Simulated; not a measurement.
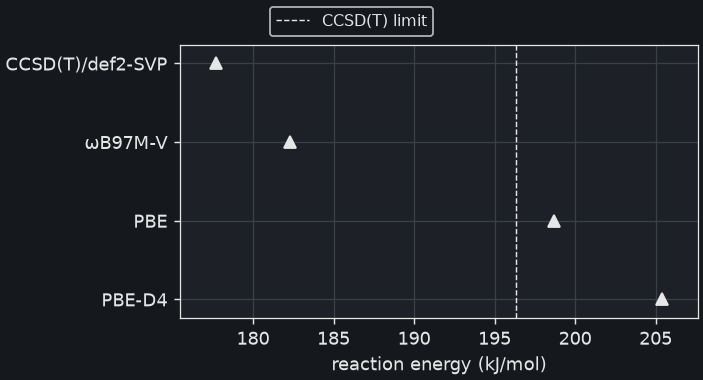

Electronic reaction energy of CH₆AlFOSi ([CH3][Al]([OH])[SiH2]F) → CH₅AlO ([CH3][AlH][OH]) + SiHF (F[SiH]) [singlet] (SMILES in brackets) at several levels (functionals in def2-TZVPP unless a basis is named), isolated molecules at PBE0-D4 triple-zeta geometries, minima by their frequencies, no zero-point or thermal terms. The line is frozen-core CCSD(T) at the basis limit (MP2 extrapolated from triple and quadruple zeta, plus CCSD(T) less MP2 in a smaller set). No dispersion term is added to PBE. The distance of CCSD(T)/def2-SVP to the limit includes basis error. The limit lies 5.5 kJ/mol from CCSD(T)/def2-TZVPP, so the line itself is uncertain by a part of that.

Question: Which level comes closest to the line (CCSD(T) limit), and which misses most?

Answer: Closest PBE (198.7 kJ/mol), against 196.3 kJ/mol; farthest CCSD(T)/def2-SVP (177.7 kJ/mol).

Question: What do zero-point energy and temperature add?

Answer: Zero-point change −13.7 kJ/mol; at 298.15 K and 1 bar the CCSD(T) limit plus thermal terms gives an enthalpy of reaction of 184.1 and a free energy of 140.2 kJ/mol (harmonic PBE0-D4 modes, ideal gas).

Caveats: one conformer of each flexible molecule.
